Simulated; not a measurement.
# SiH₃: geometry relaxation

- system: SiH₃, multiplicity 2
- method: PBE0/def2-SVP, UKS

Figures and captions count atoms from 1; the log counts them from 0 in places.

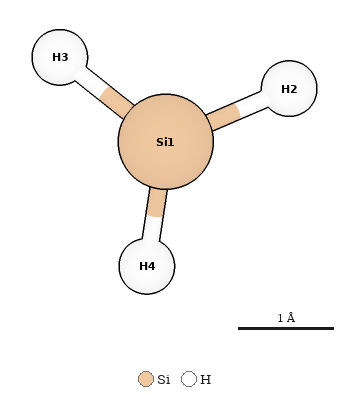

**Figure 1.** The structure as given in the input (ball-and-stick view, seen on its broad side; atoms are numbered from 1 in the order of the input). Bond lengths as drawn: H–Si 1.49 Å.

**The input**
```yaml
crystal:
  periodic: [false, false, false]
  atoms:
    - {symbol: Si, position_ang: [-1.146800, 0.522200, -0.945600]}
    - {symbol: H, position_ang: [-1.923700, -0.668500, -0.512900]}
    - {symbol: H, position_ang: [-1.160200, 0.627200, -2.430500]}
    - {symbol: H, position_ang: [-1.835500, 1.735800, -0.416100]}
basis:
  gaussian:
    orbitals: def2-SVP
magnetization:
  spin_polarized: true
  initial_magnetization: 1
hamiltonian:
  xc: pbe0
relax: {}
```

Machine: 1 thread of Intel Xeon @ 2.50GHz (Skylake/Cascade Lake), 32 GiB of memory available, shared host.

Run as:
```bash
dft run job.yaml --threads 1 --pin off --max-ram 3480MiB --events-out events.jsonl --progress --plain --runs-dir runs
```

**Output**
```
The last accepted step is kept in runs//last_step.txt (removed where the run ends without a failure and the disk answers)
Functional definition: PBE0
  name "PBE0"
  parameter a = 0.25
  parameter kappa = 0.804
  parameter beta = 0.06672455060314922
  exchange = (1 - a)*pbe_x(kappa = kappa, mu = beta*pi^2/3) + a*exact_x
  correlation = pbe_c(beta = beta)
338 factors; integrals over basis functions are off by at most 1.7e-4 eV
mean field evaluation 1: about -7918.4205 eV, gradient 5.3e0 eV
mean field evaluation 2: about -7918.6450 eV, gradient 1.8e0 eV
mean field evaluation 4: about -7918.6748 eV, gradient 6.7e-2 eV
mean field evaluation 8: about -7918.6745 eV, gradient 9.4e-4 eV
mean field -7918.67453361 eV, -291.0059216398 hartree, gradient 6.3e-5 eV, S^2 0.752118; 0 other end points of the search recorded, 0 dependent functions left out
the calculation of the forces begins
reference -7918.67455309 eV, -291.0059223556 hartree; 9, 8 occupied and 24, 25 virtual orbitals, 338 factors
relax step   1: F+E_penalty+E_count = -7918.67453361 eV  Δ(F+E_penalty+E_count) = +0.000e0 eV  max|allowed force component| = 3.143e-1 eV/Å  Δτ_max = 0.0000 Å  (20 SCF iters, accepted)
these checks for a lower state are left out or cut short: starts, cluster_reference, orbital_swaps, neighbouring_geometries, increment
338 factors; integrals over basis functions are off by at most 1.8e-4 eV
mean field evaluation 16: about -7918.6957 eV, gradient 1.2e-5 eV
mean field -7918.69573896 eV, -291.0067009222 hartree, gradient 1.2e-5 eV, S^2 0.752537; 0 other end points of the search recorded, 0 dependent functions left out
the calculation of the forces begins
reference -7918.69575831 eV, -291.0067016333 hartree; 9, 8 occupied and 24, 25 virtual orbitals, 338 factors
relax step   2: F+E_penalty+E_count = -7918.69573896 eV  Δ(F+E_penalty+E_count) = -2.121e-2 eV  max|allowed force component| = 1.060e-1 eV/Å  Δτ_max = 0.0702 Å  (22 SCF iters, accepted)
these checks for a lower state are left out or cut short: starts, cluster_reference, orbital_swaps, neighbouring_geometries, increment
338 factors; integrals over basis functions are off by at most 1.8e-4 eV
mean field -7918.69746674 eV, -291.0067644166 hartree, gradient 8.9e-6 eV, S^2 0.752441; 0 other end points of the search recorded, 0 dependent functions left out
the calculation of the forces begins
reference -7918.69748610 eV, -291.0067651281 hartree; 9, 8 occupied and 24, 25 virtual orbitals, 338 factors
relax step   3: F+E_penalty+E_count = -7918.69746674 eV  Δ(F+E_penalty+E_count) = -1.728e-3 eV  max|allowed force component| = 6.131e-2 eV/Å  Δτ_max = 0.0180 Å  (21 SCF iters, accepted)
these checks for a lower state are left out or cut short: starts, cluster_reference, orbital_swaps, neighbouring_geometries, increment
338 factors; integrals over basis functions are off by at most 1.8e-4 eV
mean field -7918.69773473 eV, -291.0067742651 hartree, gradient 3.8e-5 eV, S^2 0.752440; 0 other end points of the search recorded, 0 dependent functions left out
the calculation of the forces begins
reference -7918.69775409 eV, -291.0067749768 hartree; 9, 8 occupied and 24, 25 virtual orbitals, 338 factors
relax step   4: F+E_penalty+E_count = -7918.69773473 eV  Δ(F+E_penalty+E_count) = -2.680e-4 eV  max|allowed force component| = 6.871e-3 eV/Å  Δτ_max = 0.0036 Å  (18 SCF iters, accepted)
338 factors; integrals over basis functions are off by at most 1.8e-4 eV
mean field evaluation 32: about -7918.6981 eV, gradient 5.8e-2 eV
```

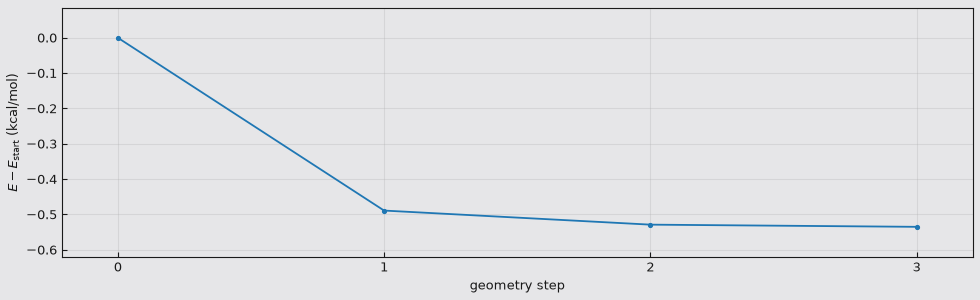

**Figure 2.** Progress of the relaxation, step by step (the first geometry is step 0 here and step 1 in the log).

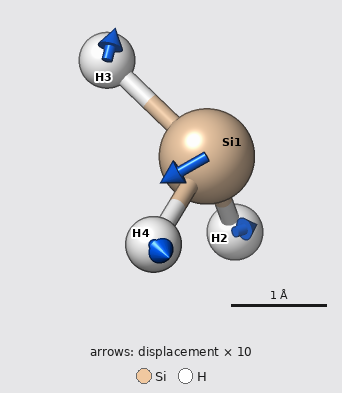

**Figure 3.** The starting structure with the displacements as blue arrows, magnified 10 times (ball-and-stick view, seen at a tilt). The two geometries are laid on each other by the best rigid fit. After 3 geometry steps the energy has fallen by 0.54 kcal/mol. Largest force component: 0.31 eV/Å at the start, 0.0069 eV/Å at the end. Si1 moves most after the best rigid fit: 0.058 Å. By element the largest moves are Si 0.058 Å, H 0.046 Å. Distances before and after: Si1–H2 1.486 → 1.494 Å. Among the angles that change: H3–Si1–H4 107.0° → 111.4°, H2–Si1–H4 107.9° → 111.4°. (Atoms are counted from 1 in the order of the input.)

```
mean field -7918.69773473 eV, -291.0067742651 hartree, gradient 3.8e-5 eV, S^2 0.752440; 1 other end points of the search recorded, 0 dependent functions left out
the calculation of the forces begins
reference -7918.69775409 eV, -291.0067749768 hartree; 9, 8 occupied and 24, 25 virtual orbitals, 338 factors
Total energy: -7918.69775409 eV, -291.0067749768 hartree
Atom 0 at    -1.200129     0.537348    -0.961450 Å, force     0.006871    -0.002064     0.002288 eV/Å
Atom 1 at    -1.909302    -0.696381    -0.507615 Å, force    -0.002520    -0.001925     0.000358 eV/Å
Atom 2 at    -1.134090     0.609606    -2.451846 Å, force    -0.001240     0.000459    -0.003608 eV/Å
Atom 3 at    -1.822679     1.766126    -0.384190 Å, force    -0.003111     0.003530     0.000962 eV/Å
Dipole moment:     0.005827    -0.000262     0.002117 e Å
```

**Trajectory as extended XYZ (Å, eV, eV/Å), 4 frames, from step=1 to step=4**
```
4
Properties=species:S:1:pos:R:3:forces:R:3 step=1 energy=-7918.67453
Si   -1.1468    0.5222   -0.9456   -0.3143   0.2043  -0.0715
H    -1.9237   -0.6685   -0.5129    0.0399  -0.2354   0.0763
H    -1.1602    0.6272   -2.4305    0.1608  -0.0803  -0.1560
H    -1.8355    1.7358   -0.4161    0.1136   0.1113   0.1512
4
Properties=species:S:1:pos:R:3:forces:R:3 step=2 energy=-7918.69574
Si   -1.2119    0.5399   -0.9651    0.0285   0.0106   0.0062
H    -1.9063   -0.7046   -0.5060    0.0009   0.0775  -0.0260
H    -1.1272    0.6047   -2.4598   -0.0424   0.0179   0.0944
H    -1.8209    1.7767   -0.3743    0.0130  -0.1060  -0.0746
4
Properties=species:S:1:pos:R:3:forces:R:3 step=3 energy=-7918.69747
Si   -1.2005    0.5377   -0.9615    0.0429  -0.0318   0.0127
H    -1.9089   -0.6944   -0.5082   -0.0164  -0.0307   0.0109
H    -1.1349    0.6102   -2.4492    0.0036   0.0012  -0.0537
H    -1.8219    1.7633   -0.3862   -0.0300   0.0613   0.0301
4
Properties=species:S:1:pos:R:3:forces:R:3 step=4 energy=-7918.69773
Si   -1.2001    0.5373   -0.9615    0.0069  -0.0021   0.0023
H    -1.9093   -0.6964   -0.5076   -0.0025  -0.0019   0.0004
H    -1.1341    0.6096   -2.4518   -0.0012   0.0005  -0.0036
H    -1.8227    1.7661   -0.3842   -0.0031   0.0035   0.0010
```

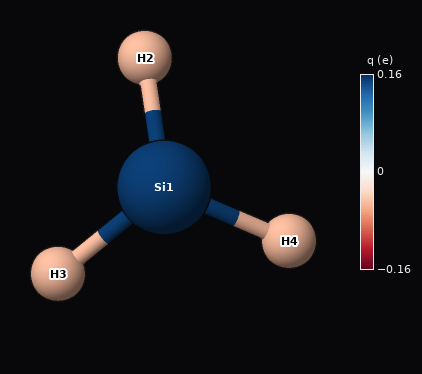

**Figure 4.** Mulliken charges, as the colour of each atom (ball-and-stick view, seen on its broad side; atoms are numbered from 1 in the order of the input). By element: Si +0.15 and H −0.05 e.

**Summary**

- outcome: converged
- total energy: −291.006775 hartree
- basis functions: 33
- largest force: 0.008 eV/Å
- ⟨S²⟩: 0.752
- SCF solution under orbital rotations: stable
- dipole moment: 0.03 D
- wall time: 3.6 s
- peak memory: 0.11 GiB
